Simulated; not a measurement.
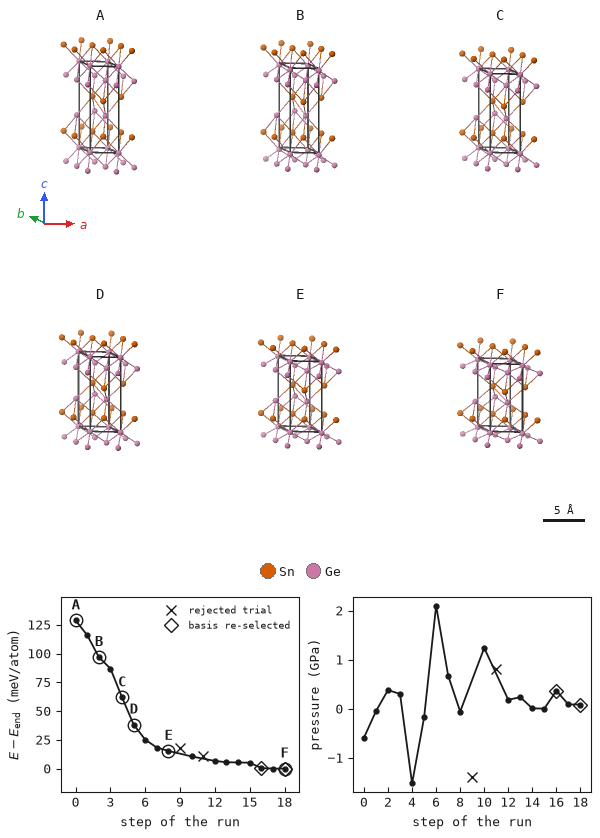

Frames of a relaxation of crystalline Sn$_{2}$Ge$_{3}$ (a generated structure, set up in P3m1) (coarse preliminary run), marked on the history of the run. The picture is a ball-and-stick view of the cell of the calculation, seen slightly off an axis.

Theory: DFT PBE, scalar-relativistic, plane waves, PAW.

Input file:
```yaml
crystal:
  lattice:
    - [3.57718398, 0.0, 0.0]
    - [-1.78859199, 3.0979322, 0.0]
    - [0.0, 0.0, 10.86340011]
  atoms:
    - { symbol: Sn, position: [0.33333333, 0.66666667, 0.20472294] }
    - { symbol: Sn, position: [0.33333333, 0.66666667, 0.61416883] }
    - { symbol: Ge, position: [0.0, 0.0, 0.0] }
    - { symbol: Ge, position: [0.66666667, 0.33333333, 0.40944588] }
    - { symbol: Ge, position: [0.66666667, 0.33333333, 0.81889177] }
basis:
  ecutwfc: 420
kpoints:
  mp_grid: { grid: [6, 6, 2] }
hamiltonian:
  xc: pbe
scf:
  occupations: { method: gaussian, width: 0.1 }
  lower_state_search: "off"
output:
  forces: true
  stress: true
  eigenvalues: true
relax:
  adjacent_minimum: "off"
  f_tol: 0.04
  max_steps: 70
  cell: { stress_tol: 0.4 }
```

Run as
```bash
dft run input.yaml --threads 1 --pin off --max-ram 2560MiB --backend cpu --events-out ev --progress --plain --runs-dir out
```

What happens along the run?

The largest move relative to the cell is that of Ge5, 0.24 Å along +c. By element the largest moves are Ge 0.24 Å, Sn 0.02 Å. Cell: a = b 3.577 → 4.048 Å (+13.2 %), c 10.863 → 8.531 Å (−21.5 %). Volume +0.6 %. Among the contacts that change: Ge3–Ge5 2.852 → 2.585 Å, Sn1–Ge4 3.035 → 2.906 Å, Sn2–Ge5 3.035 → 3.083 Å, Sn1–Ge3 3.035 → 3.044 Å. Among the angles between lasting bonds that change: Ge5–Ge3–Ge5 77.7° → 103.1°, Sn1–Ge4–Sn2 94.2° → 73.1°, Sn1–Ge3–Ge5 105.0° → 85.8°. The space group stays P3m1 (No. 156). Over 14 accepted moves (18 points after the start) the energy falls by 129 meV per atom. Largest force component: 0.51 eV/Å at the start, 0.009 eV/Å at the end. Pressure: −0.59 GPa at the start and 0.09 GPa at the end. The line search rejected the trial steps at points 9, 11 of the run, counted from 0. The SCF was repeated twice at an unchanged geometry on a basis and grid sized afresh for the cell, which shifted the energy by 4.6 meV per atom at most. Energy changes below include the shifts from bases selected anew. From step 0 to 2: Ge3 moves most (0.26 Å), volume −0.8 %, energy −31.9 meV per atom. From step 2 to 4: Ge3 moves most (0.17 Å), volume +2.0 %, energy −35.1 meV per atom. From step 4 to 5: Sn2 moves most (0.04 Å), volume −2.9 %, energy −23.6 meV per atom. From step 5 to 8: Ge5 moves most (0.10 Å), volume +0.8 %, energy −22.8 meV per atom. From step 8 to 18: Ge3 moves most (0.08 Å), volume +1.4 %, energy −15.4 meV per atom.

| step | E − E(0), meV/atom | largest force component, eV/Å | pressure, GPa | volume, Å³/atom | note |
| --- | --- | --- | --- | --- | --- |
| 0 | 0.00 | 0.5075 | -0.59 | 24.077 |  |
| 1 | -12.87 | 0.3137 | -0.04 | 23.809 |  |
| 2 | -31.85 | 0.4618 | 0.38 | 23.893 |  |
| 3 | -41.84 | 0.6100 | 0.30 | 24.083 |  |
| 4 | -66.92 | 0.1677 | -1.52 | 24.381 |  |
| 5 | -90.52 | 0.3065 | -0.18 | 23.683 |  |
| 6 | -103.58 | 0.1341 | 2.10 | 22.851 |  |
| 7 | -110.49 | 0.1375 | 0.68 | 23.488 |  |
| 8 | -113.37 | 0.1606 | -0.06 | 23.882 |  |
| 9 | -111.17 | 0.2871 | -1.39 | 24.710 | rejected |
| 10 | -118.16 | 0.0966 | 1.24 | 23.554 |  |
| 11 | -117.62 | 0.3609 | 0.82 | 23.893 | rejected |
| 12 | -122.04 | 0.0737 | 0.18 | 23.994 |  |
| 13 | -123.20 | 0.0990 | 0.24 | 24.025 |  |
| 14 | -123.39 | 0.0468 | 0.01 | 24.085 |  |
| 15 | -123.61 | 0.0148 | 0.01 | 24.082 |  |
| 16 | -128.25 | 0.0155 | 0.37 | 24.082 | same geometry, new basis |
| 17 | -128.71 | 0.0090 | 0.09 | 24.216 |  |
| 18 | -128.74 | 0.0090 | 0.09 | 24.216 | same geometry, new basis |

Time and hardware: the PBE cell relaxation behind this (5 atoms in its input) needed 2.5 min of wall time on one thread of Arm Neoverse V1, with a peak memory of 0.4 GiB. The host was shared, and the program was a development build.
